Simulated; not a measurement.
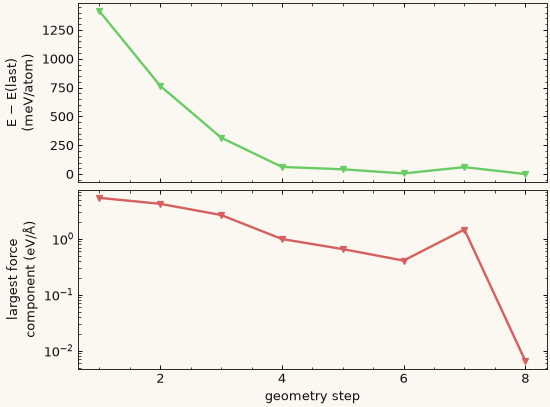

(Drawn from a calculation with the program.)

History of a geometry optimisation. The volume is held, while cell shape and atoms may move. A closing SCF on a freshly chosen basis isn't drawn.

```
crystal:
  lattice:
    - [3.6499935272, 0.0, 0.0]
    - [-1.8249967636, 3.1609871182, 0.0]
    - [0.0, 0.0, 5.8881971051]
  atoms:
    - { symbol: Pa, position: [0.0, 0.0, 0.0], spin: 0.05 }
    - { symbol: "N", position: [0.3333333333, 0.6666666667, 0.252] }
    - { symbol: "N", position: [0.6666666667, 0.3333333333, 0.748] }
basis:
  ecutwfc: 420
  ecutrho_ratio: 4
kpoints:
  mp_grid: { grid: [6, 6, 4] }
hamiltonian:
  xc: lda
scf:
  occupations: { method: gaussian, width: 0.05 }
  lower_state_search: "off"
output:
  forces: true
  stress: true
  eigenvalues: true
  populations: true
magnetization:
  spin_polarized: true
relax:
  f_tol: 0.04
  max_steps: 40
  cell: { stress_tol: 0.4, fix: [volume] }
checkpoint:
  read: start.run
  write: ck
  compress: false
  write_wavefunctions: false
  write_every: 100000
```

### How did the optimisation end?

The optimisation met its thresholds at geometry 8, counting the start as the first. The energy fell by about 1400 meV/atom from the first step to the last. Step 7 went uphill and was rejected by the line search. The largest force component goes from about 5.4 eV/Å at the start to 7 × 10⁻³ eV/Å at the end. The cell changes shape at fixed volume (not drawn): a, b and c change by −1 %, −1 % and +2 %.

### By which step was nine tenths of the energy gained?

By step 4 of 8.

Cost: the LDA fixed-volume relaxation behind this (3 atoms in its input) took 22 s on 4 threads (processor not recorded). The program was a development build.
